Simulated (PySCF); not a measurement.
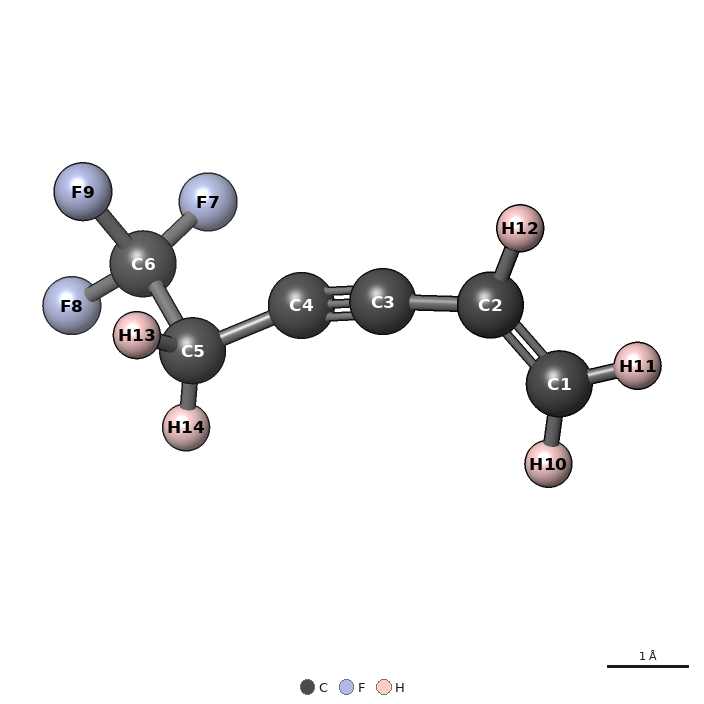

The view is orthographic, and the bar gives the scale. Geometry: a frame of a GFN2-xTB molecular-dynamics simulation, not a minimum.

Write Cartesian coordinates in Å in the frame of the picture: x to the right, y up, z towards the viewer, origin at the mean of the atomic positions.

```xyz
14
C6H5F3
C    2.99  -0.84   1.03
C    2.13   0.14   1.17
C    0.80   0.18   0.57
C   -0.21   0.14  -0.03
C   -1.57  -0.43  -0.27
C   -2.18   0.65  -1.22
F   -1.37   1.42  -1.98
F   -3.07   0.13  -2.10
F   -2.93   1.55  -0.45
H    2.85  -1.83   0.56
H    3.96  -0.61   1.28
H    2.50   1.10   1.64
H   -2.26  -0.23   0.53
H   -1.65  -1.38  -0.73
```

Time and hardware: the PBE0/pcSseg-1 NMR shielding run behind this (14 atoms in its input) needed 19 s of wall time on one thread of Arm Neoverse V2, with a peak memory of 0.81 GiB. The host was shared with other jobs.
